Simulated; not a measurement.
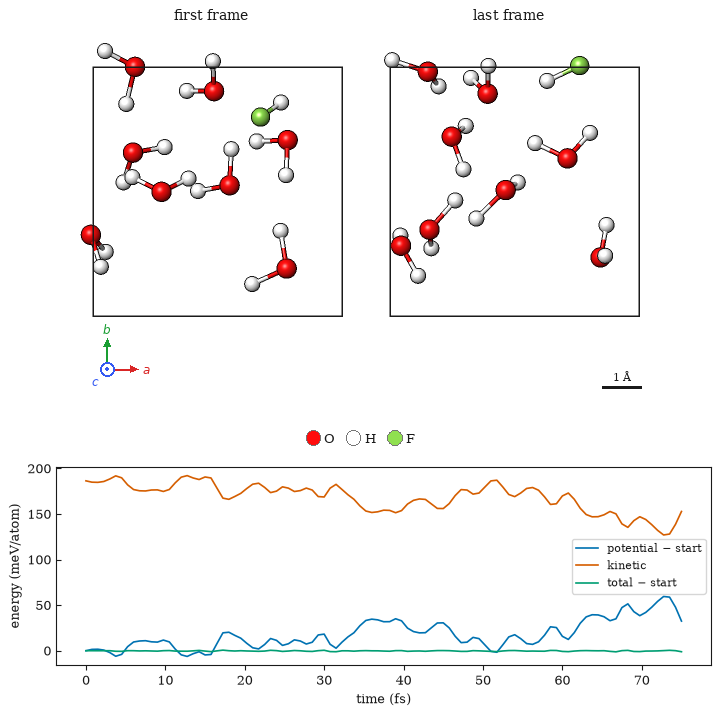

Molecular dynamics of a periodic cell with 8 H2O + 1 HF at 0.995 g/cm³, 75 fs long. It starts from the last geometry of an earlier run, with fresh velocities. A ball-and-stick model of the simulation cell, seen along the c axis.

These are results of DFT r2SCAN, scalar-relativistic, plane waves, PAW, not measurements. Settings: plane-wave cutoff 500 eV; k-point mesh 1 × 1 × 1; Fermi-Dirac smearing 0.05 eV; low-accuracy preset; constant energy (NVE); velocities drawn for 1500 K; time step 0.75 fs.

**How well is the energy conserved, and can the run be trusted?**

The total energy stays between −1.2 and 0.64 meV per atom of its start. A straight-line fit has a slope that amounts to −0.14 meV per atom over 75 fs (under 0.1 % of the mean kinetic energy), and the ripple about it is 2.5 % of the kinetic energy's fluctuation. With a drift under 2 % and a ripple under 7 %, the integration is accurate. The mean temperature in the second half is 1283 K (standard deviation 121 K). The potential energy still changes at the end, so equilibrium isn't shown. The potential energy in the second half lies on average 26.7 meV per atom above the first frame.

Limits of the set-up: the program's low-accuracy preset was used; the periodic images lie only 6.5 Å apart, so the values are limited by the cell's size.

Cost: 34 min on 1 thread of Arm Neoverse N1 (shared host), peak memory 0.63 GiB.
